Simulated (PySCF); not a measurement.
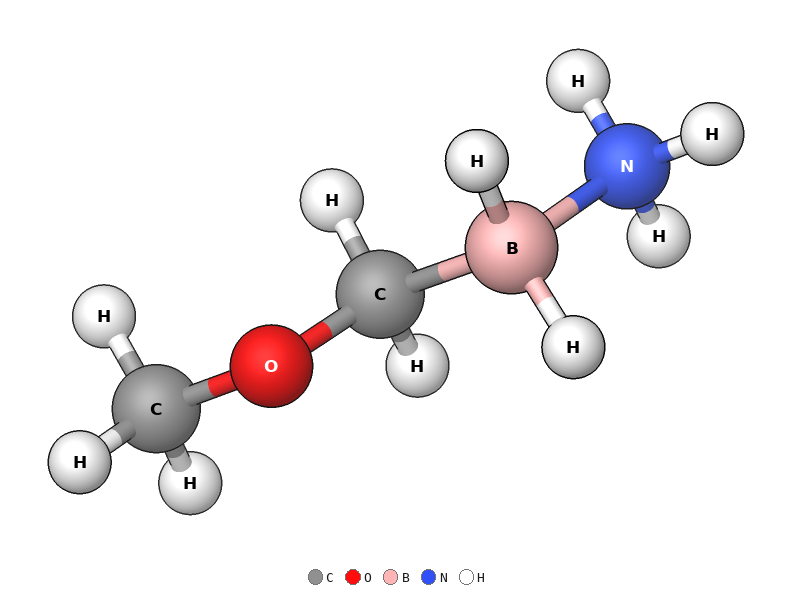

The computed structure is the end point of a GFN2-xTB optimisation. No frequency run is at hand to confirm it as a minimum. Properties computed with PBE0/def2-SVPD, gas phase (PySCF 2.14.0). Excitations: vertical, linear response.

Question: Estimate the brightest of the 8 lowest singlets.

Answer: 7.47 eV.

Question: Estimate the HOMO energy (Kohn–Sham orbital).

Answer: −6.67 eV.

Question: What is the LUMO energy (Kohn–Sham orbital)?

Answer: −0.32 eV.

Question: Estimate the lowest vertical singlet excitation.

Answer: 5.47 eV.

The geometry is semi-empirical. Around B such bond lengths and angles can be off by a tenth of an ångström or more and by several degrees, and values that hang on the shape move with them.

Time and hardware: a run of the TDDFT PBE0/def2-SVPD calculation behind this (15 atoms in its input) took 34 s of wall time on one thread of Arm Neoverse N1, with a peak memory of 0.72 GiB. The host was shared with other jobs.
